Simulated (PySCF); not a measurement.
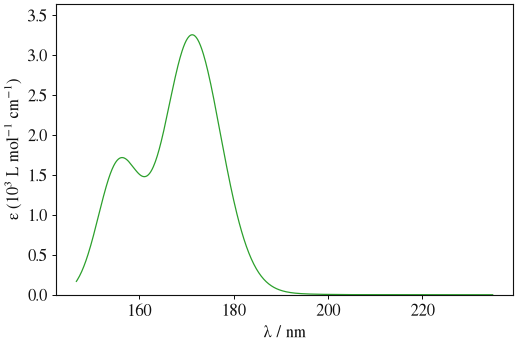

Computed absorption of C₂H₈GeO, SMILES CC[O][GeH3], singlet. Vertical TDDFT excitations, PBE0/def2-SVPD, PySCF, at a GFN2-xTB geometry (no frequency check), gas phase. The lowest 6 singlet states are shown; each is broadened by a Gaussian of 1/e half-width 0.33 eV.

Question: Does any vertical transition fall in the visible?

Answer: No singlet lies below 3.1 eV (beyond 400 nm), so at this level no vertical transition falls in the visible.

Question: Where is the maximum of the broadened curve, and how high is it?

Answer: At about 7.2 eV (171 nm), with ε near 3300 L mol⁻¹ cm⁻¹.

Question: Where is the lowest singlet, and is it bright?

Answer: S1 lies at 6.48 eV (191 nm) with f = 0.000, mainly HOMO → LUMO (98 %); it is dark or nearly so.

Caveats: states above the negative HOMO energy depend on the basis; the tight-binding geometry is rougher than a DFT one and adds to the error; one conformer of a flexible molecule; core orbitals are frozen in the response.

Cost: a run of the TDDFT PBE0/def2-SVPD calculation behind this (12 atoms in its input) took 10 s of wall time on one thread of AMD EPYC 9R14, with a peak memory of 0.78 GiB. The host was shared with other jobs, which can slow a run.
